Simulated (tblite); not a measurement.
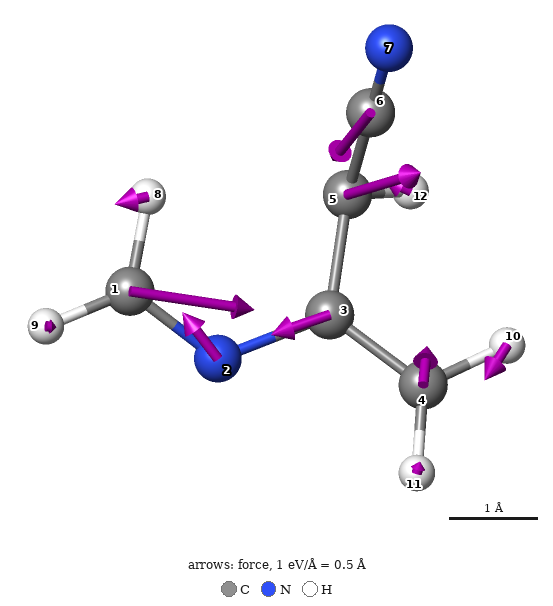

Starting geometry of C5H5N2 (multiplicity 2) with the computed forces as purple arrows. A ball-and-stick model, seen at a tilt.

The calculation used tblite, GFN2-xTB geometry optimisation, gas phase. 

> Is this structure relaxed? If not, where do the atoms go?

It isn't relaxed: the largest force vector, on C1, is 2.99 eV/Å. The final displacements have little in common with the starting forces (cosine between the two patterns 0.22). After 98 geometry steps the energy has fallen by 1.120 eV. N7 moves most after the best rigid fit: 1.88 Å. Largest moves by element: N 1.88 Å, H 1.38 Å, C 0.74 Å. Near-neighbour distances that change, for instance: C3–C5 1.489 → 1.410 Å, C5–C6 1.448 → 1.379 Å, C1–N2 1.297 → 1.252 Å, N2–C3 1.427 → 1.385 Å. Among the angles between lasting bonds that change: C3–C5–C6 111.4° → 123.3°, N2–C1–H8 115.6° → 124.9°, C3–C4–H10 114.5° → 121.1°. Among other motions, groups turn about N2–C3 by about 30°. The run took 1.5 s on 1 thread of AMD EPYC, on a shared host.
